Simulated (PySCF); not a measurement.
# NbI4−: ligand-field states

Aim: compute the ligand-field states of NbI4−.

Computed with PySCF 2.14.0 and routines of our own; the level stands in each step. Atoms count from 0.

## 1. The system as given

5 atoms, charge -1, states of the metal's open shell are computed; geometry from: model geometry, bond lengths from ionic radii.

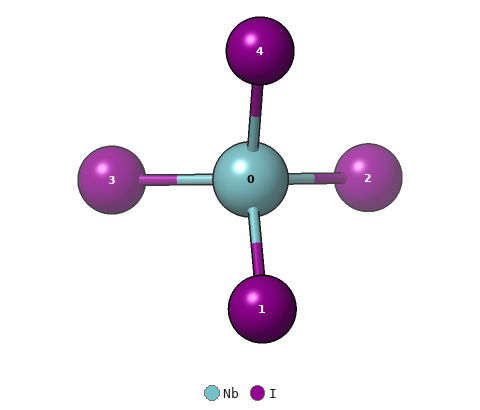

The starting geometry (niobium teal, iodine purple); sticks join atoms by distance alone.

## 2. Ligand-field states: state-averaged CASSCF

Job settings and geometry (Å):

```
{"job": {"kind": "lf", "basis": {"metal": "x2c-TZVPall", "ligand": "x2c-SVPall"}, "nevpt": true}, "charge": -1, "metal": "Nb", "open_shell": "d2"}
Nb     0.000000     0.000000     0.000000
I      1.535752     1.535752     1.535752
I     -1.535752    -1.535752     1.535752
I     -1.535752     1.535752    -1.535752
I      1.535752    -1.535752    -1.535752
```

Method: state-averaged CASSCF of the metal d shell, SC-NEVPT2 on the averaged canonical orbitals, state-interaction spin-orbit coupling.

On the command line:

```console
> OMP_NUM_THREADS=1 python lf_run.py task.json out
```

One launch serves the whole session: the jobs run in the order shown.

Standard output:

```text
basis functions 207, electrons 254, active (2e, 5o)
stage 1: DIIS on the effective Fock matrix, level shift 0.30
cycle   1  E = -32265.7122146966  dE = -3.227e+04  max|g| = 2.975e-01
cycle   2  E = -32265.7618350911  dE = -4.962e-02  max|g| = 3.232e-01
cycle   3  E = -32265.8270058975  dE = -6.517e-02  max|g| = 2.166e-01
cycle   4  E = -32265.8900020181  dE = -6.300e-02  max|g| = 1.030e-01
cycle   5  E = -32265.9128572737  dE = -2.286e-02  max|g| = 3.933e-02
cycle   6  E = -32265.9170821207  dE = -4.225e-03  max|g| = 1.656e-02
cycle   7  E = -32265.9182024986  dE = -1.120e-03  max|g| = 9.744e-03
cycle   8  E = -32265.9184637915  dE = -2.613e-04  max|g| = 6.051e-03
cycle   9  E = -32265.9185210120  dE = -5.722e-05  max|g| = 3.689e-03
cycle  10  E = -32265.9185367559  dE = -1.574e-05  max|g| = 2.122e-03
cycle  11  E = -32265.9185411742  dE = -4.418e-06  max|g| = 1.196e-03
cycle  12  E = -32265.9185426126  dE = -1.438e-06  max|g| = 7.355e-04
cycle  13  E = -32265.9185431707  dE = -5.581e-07  max|g| = 4.794e-04
cycle  14  E = -32265.9185434305  dE = -2.598e-07  max|g| = 3.257e-04
cycle  15  E = -32265.9185435192  dE = -8.871e-08  max|g| = 2.833e-04
cycle  16  E = -32265.9185435604  dE = -4.113e-08  max|g| = 1.906e-04
cycle  17  E = -32265.9185435833  dE = -2.296e-08  max|g| = 1.518e-04
cycle  18  E = -32265.9185435950  dE = -1.164e-08  max|g| = 1.329e-04
cycle  19  E = -32265.9185436011  dE = -6.137e-09  max|g| = 9.790e-05
cycle  20  E = -32265.9185436048  dE = -3.700e-09  max|g| = 7.885e-05
cycle  21  E = -32265.9185436070  dE = -2.190e-09  max|g| = 5.383e-05
cycle  22  E = -32265.9185436084  dE = -1.401e-09  max|g| = 4.579e-05
cycle  23  E = -32265.9185436093  dE = -8.622e-10  max|g| = 4.009e-05
cycle  24  E = -32265.9185436100  dE = -6.912e-10  max|g| = 3.516e-05
cycle  25  E = -32265.9185436104  dE = -4.293e-10  max|g| = 2.658e-05
cycle  26  E = -32265.9185436107  dE = -2.947e-10  max|g| = 2.355e-05
cycle  27  E = -32265.9185436110  dE = -2.801e-10  max|g| = 2.363e-05
cycle  28  E = -32265.9185436112  dE = -2.074e-10  max|g| = 2.148e-05
cycle  29  E = -32265.9185436113  dE = -1.310e-10  max|g| = 1.474e-05
cycle  30  E = -32265.9185436114  dE = -9.095e-11  max|g| = 1.269e-05
cycle  31  E = -32265.9185436115  dE = -8.367e-11  max|g| = 9.052e-06
converged average energy = -32265.9185436115

 mult deg   label        CASSCF/cm-1   NEVPT2/cm-1
   3   1   3A2                 0.0           0.0
   1   2   1E               8936.7        7266.3
   3   3   3T2              6763.1        7355.7
   3   3   3T1             10781.1       10983.9
   1   1   1A1             15004.8       12586.0
   1   3   1T2             15272.3       14387.4
   1   3   1T1             17129.7       15739.1
   3   3   3T1             17097.4       16295.2
   1   2   1E              21266.2       20586.2
   1   3   1T2             23396.4       22281.7
   1   1   1A1             36590.1       31530.7

spin-orbit levels / cm-1
      0.00  x3  3A2 0.99
   6784.14  x2  1E 0.51 3T2 0.47
   7325.18  x3  3T2 1.00
   7487.40  x3  3T2 0.99
   7542.09  x1  3T2 1.00
   7761.50  x2  3T2 0.52 1E 0.47
  10803.69  x3  3T1 0.99
  10903.56  x2  3T1 0.98
  11233.46  x3  3T1 1.00
  11340.81  x1  3T1 0.96 1A1 0.04
  12646.75  x1  1A1 0.95 3T1 0.03
  14441.39  x3  1T2 0.97
  15633.88  x3  1T1 0.74 3T1 0.26
  15875.74  x1  3T1 0.99
  16274.67  x3  3T1 0.74 1T1 0.26
  16621.61  x2  3T1 0.98
  16665.25  x3  3T1 0.98
  20696.18  x2  1E 0.99
  22372.27  x3  1T2 1.00
  31625.81  x1  1A1 1.00
```

Wall time 98 s (1 thread of Intel Xeon Platinum 8488C, shared host); peak memory 0.69 GiB.

Warnings kept with the result: strongly covalent, metal-shell active space is small for this complex.

In short:

```
             quantity     value
spin-orbit constant ζ  275 cm⁻¹
```

Powder susceptibility:

```
T (K)  χT (cm³ K/mol)  μ(eff)
    2           0.842    2.60
    5           0.843    2.60
   10           0.844    2.60
   20           0.845    2.60
   30           0.847    2.60
   50           0.850    2.61
   75           0.853    2.61
  100           0.857    2.62
  150           0.865    2.63
  200           0.873    2.64
  250           0.880    2.65
  300           0.888    2.67
```

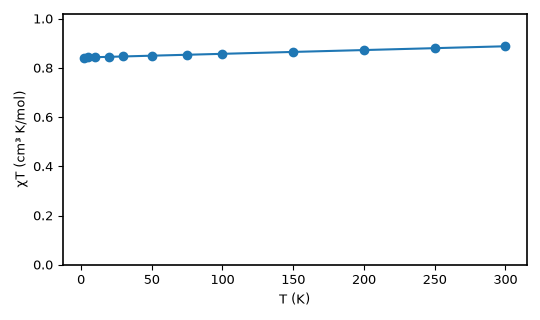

χT against temperature.

Orbitals, density, ELF and potential are computed afterwards from the orbital file.

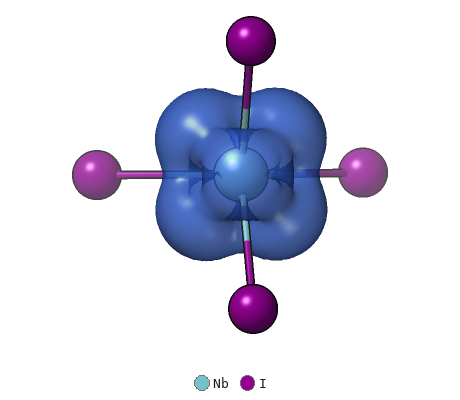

Spin density at ±0.03 e/Å³ (alpha excess blue, beta excess red).

In these pictures sticks join atoms by distance alone, so bonds to metals can be missing or extra.

## 3. Ligand-field states: state-averaged CASSCF (bond length × 0.92)

Job settings and geometry (Å):

```
{"job": {"kind": "lf", "basis": {"metal": "x2c-TZVPall", "ligand": "x2c-SVPall"}, "nevpt": true, "reuse": true}, "charge": -1, "metal": "Nb", "open_shell": "d2"}
Nb     0.000000     0.000000     0.000000
I      1.412891     1.412891     1.412892
I     -1.412891    -1.412891     1.412892
I     -1.412891     1.412891    -1.412892
I      1.412891    -1.412891    -1.412892
```

Method: state-averaged CASSCF of the metal d shell, SC-NEVPT2 on the averaged canonical orbitals, state-interaction spin-orbit coupling.

Standard output:

```text
basis functions 207, electrons 254, active (2e, 5o)
start from the orbitals of the previous structure
stage 1: DIIS on the effective Fock matrix, level shift 0.30
cycle   1  E = -32259.1384563749  dE = -3.226e+04  max|g| = 7.601e+00
cycle   2  E = -32265.3941519894  dE = -6.256e+00  max|g| = 6.119e-01
cycle   3  E = -32265.6602465972  dE = -2.661e-01  max|g| = 2.799e-01
cycle   4  E = -32265.7977036780  dE = -1.375e-01  max|g| = 5.666e-02
cycle   5  E = -32265.8027767286  dE = -5.073e-03  max|g| = 2.652e-02
cycle   6  E = -32265.8044535779  dE = -1.677e-03  max|g| = 1.603e-02
cycle   7  E = -32265.8049055241  dE = -4.519e-04  max|g| = 1.066e-02
cycle   8  E = -32265.8050337659  dE = -1.282e-04  max|g| = 6.453e-03
cycle   9  E = -32265.8050832823  dE = -4.952e-05  max|g| = 3.622e-03
cycle  10  E = -32265.8050994847  dE = -1.620e-05  max|g| = 2.009e-03
cycle  11  E = -32265.8051044205  dE = -4.936e-06  max|g| = 1.090e-03
cycle  12  E = -32265.8051057870  dE = -1.366e-06  max|g| = 5.763e-04
cycle  13  E = -32265.8051061650  dE = -3.780e-07  max|g| = 3.045e-04
cycle  14  E = -32265.8051062734  dE = -1.083e-07  max|g| = 1.602e-04
cycle  15  E = -32265.8051063035  dE = -3.012e-08  max|g| = 8.390e-05
cycle  16  E = -32265.8051063123  dE = -8.793e-09  max|g| = 4.372e-05
cycle  17  E = -32265.8051063149  dE = -2.576e-09  max|g| = 2.275e-05
cycle  18  E = -32265.8051063156  dE = -7.203e-10  max|g| = 1.177e-05
cycle  19  E = -32265.8051063158  dE = -2.474e-10  max|g| = 6.065e-06
converged average energy = -32265.8051063158

 mult deg   label        CASSCF/cm-1   NEVPT2/cm-1
   3   1   3A2                 0.0           0.0
   1   2   1E               7897.1        6308.9
   3   3   3T2              8324.0        8985.5
   1   1   1A1             13761.6       11160.9
   3   3   3T1             12499.1       12148.4
   1   3   1T2             16180.3       15225.5
   1   3   1T1             17049.2       15795.6
   3   3   3T1             19176.0       18915.6
   1   2   1E              22817.4       22161.8
   1   3   1T2             25587.0       24185.8
   1   1   1A1             35964.0       31125.1

spin-orbit levels / cm-1
      0.00  x3  3A2 1.00
   6239.96  x2  1E 0.97
   8846.26  x3  3T2 0.99
   8890.25  x1  3T2 0.97
   8890.26  x1  3T2 0.97
   9154.00  x3  3T2 0.99
   9302.54  x1  3T2 1.00
  11121.82  x1  1A1 0.96 3T1 0.04
  11914.09  x3  3T1 0.98
  12021.49  x2  3T1 0.99
  12393.07  x3  3T1 1.00
  12602.24  x1  3T1 0.96 1A1 0.03
  15313.08  x1  1T2 0.98
  15313.10  x2  1T2 0.98
  15820.12  x1  1T1 0.99
  15820.13  x2  1T1 0.99
  18272.24  x1  3T1 1.00
  18653.76  x3  3T1 0.99
  19251.62  x2  3T1 0.96 1E 0.03
  19307.11  x3  3T1 0.99
  22302.05  x1  1E 0.97 3T1 0.03
  22302.07  x1  1E 0.97 3T1 0.03
  24274.69  x2  1T2 0.99
  24274.70  x1  1T2 0.99
  31221.82  x1  1A1 1.00
```

It took 77 s on 1 thread of Intel Xeon Platinum 8488C, shared host; peak memory 0.7 GiB.

Warnings kept with the result: strongly covalent, metal-shell active space is small for this complex.

Key values:

```
             quantity     value
spin-orbit constant ζ  179 cm⁻¹
```

Powder susceptibility:

```
T (K)  χT (cm³ K/mol)  μ(eff)
    2           0.903    2.69
   20           0.905    2.69
  100           0.912    2.70
  300           0.930    2.73
```

## 4. Ligand-field states: state-averaged CASSCF (bond length × 0.96)

Job settings and geometry (Å):

```
{"job": {"kind": "lf", "basis": {"metal": "x2c-TZVPall", "ligand": "x2c-SVPall"}, "nevpt": true, "reuse": true}, "charge": -1, "metal": "Nb", "open_shell": "d2"}
Nb     0.000000     0.000000     0.000000
I      1.474321     1.474321     1.474322
I     -1.474321    -1.474321     1.474322
I     -1.474321     1.474321    -1.474322
I      1.474321    -1.474321    -1.474322
```

Method: state-averaged CASSCF of the metal d shell, SC-NEVPT2 on the averaged canonical orbitals, state-interaction spin-orbit coupling.

Standard output:

```text
basis functions 207, electrons 254, active (2e, 5o)
start from the orbitals of the previous structure
stage 1: DIIS on the effective Fock matrix, level shift 0.30
cycle   1  E = -32263.4570422592  dE = -3.226e+04  max|g| = 5.333e+00
cycle   2  E = -32265.7948958190  dE = -2.338e+00  max|g| = 4.247e-01
cycle   3  E = -32265.8685276541  dE = -7.363e-02  max|g| = 9.099e-02
cycle   4  E = -32265.8756491349  dE = -7.121e-03  max|g| = 2.465e-02
cycle   5  E = -32265.8773580134  dE = -1.709e-03  max|g| = 1.546e-02
cycle   6  E = -32265.8777061881  dE = -3.482e-04  max|g| = 9.268e-03
cycle   7  E = -32265.8778092749  dE = -1.031e-04  max|g| = 5.886e-03
cycle   8  E = -32265.8778439429  dE = -3.467e-05  max|g| = 3.677e-03
cycle   9  E = -32265.8778583633  dE = -1.442e-05  max|g| = 2.122e-03
cycle  10  E = -32265.8778625899  dE = -4.227e-06  max|g| = 1.167e-03
cycle  11  E = -32265.8778638258  dE = -1.236e-06  max|g| = 6.357e-04
cycle  12  E = -32265.8778642065  dE = -3.807e-07  max|g| = 3.409e-04
cycle  13  E = -32265.8778643257  dE = -1.192e-07  max|g| = 1.816e-04
cycle  14  E = -32265.8778643629  dE = -3.723e-08  max|g| = 9.559e-05
cycle  15  E = -32265.8778643756  dE = -1.267e-08  max|g| = 6.314e-05
cycle  16  E = -32265.8778643804  dE = -4.773e-09  max|g| = 3.881e-05
cycle  17  E = -32265.8778643818  dE = -1.455e-09  max|g| = 2.628e-05
cycle  18  E = -32265.8778643824  dE = -5.566e-10  max|g| = 1.702e-05
cycle  19  E = -32265.8778643826  dE = -1.928e-10  max|g| = 1.132e-05
cycle  20  E = -32265.8778643827  dE = -8.004e-11  max|g| = 7.582e-06
converged average energy = -32265.8778643827

 mult deg   label        CASSCF/cm-1   NEVPT2/cm-1
   3   1   3A2                 0.0           0.0
   1   2   1E               8468.4        6822.6
   3   3   3T2              7535.2        8121.4
   3   3   3T1             11700.4       11586.1
   1   1   1A1             14485.3       11945.0
   1   3   1T2             15731.1       14793.2
   1   3   1T1             17132.7       15763.6
   3   3   3T1             18035.7       17474.6
   1   2   1E              22018.6       21317.2
   1   3   1T2             24474.6       23189.6
   1   1   1A1             36321.6       31316.4

spin-orbit levels / cm-1
      0.00  x3  3A2 0.99
   6665.12  x2  1E 0.89 3T2 0.10
   8041.98  x3  3T2 1.00
   8168.96  x2  3T2 0.90 1E 0.10
   8273.24  x3  3T2 0.99
   8369.66  x1  3T2 1.00
  11381.09  x3  3T1 0.99
  11476.94  x2  3T1 0.99
  11716.30  x1  1A1 0.51 3T1 0.49
  11825.49  x3  3T1 1.00
  12217.48  x1  3T1 0.51 1A1 0.48
  14865.44  x3  1T2 0.98
  15758.51  x1  1T1 0.96 3T1 0.04
  15758.52  x2  1T1 0.96 3T1 0.04
  16963.60  x1  3T1 0.99
  17301.83  x3  3T1 0.96 1T1 0.04
  17807.27  x2  3T1 0.98
  17848.10  x3  3T1 0.99
  21433.95  x1  1E 0.98
  21433.97  x1  1E 0.98
  23275.70  x2  1T2 1.00
  23275.72  x1  1T2 1.00
  31406.86  x1  1A1 1.00
```

It took 72 s on 1 thread of Intel Xeon Platinum 8488C, shared host; peak memory 0.71 GiB.

Warnings kept with the result: strongly covalent, metal-shell active space is small for this complex.

From this job:

```
             quantity     value
spin-orbit constant ζ  229 cm⁻¹
```

Powder susceptibility:

```
T (K)  χT (cm³ K/mol)  μ(eff)
    2           0.874    2.64
   20           0.876    2.65
  100           0.886    2.66
  300           0.910    2.70
```

(Part 1 of 2 ends here.)
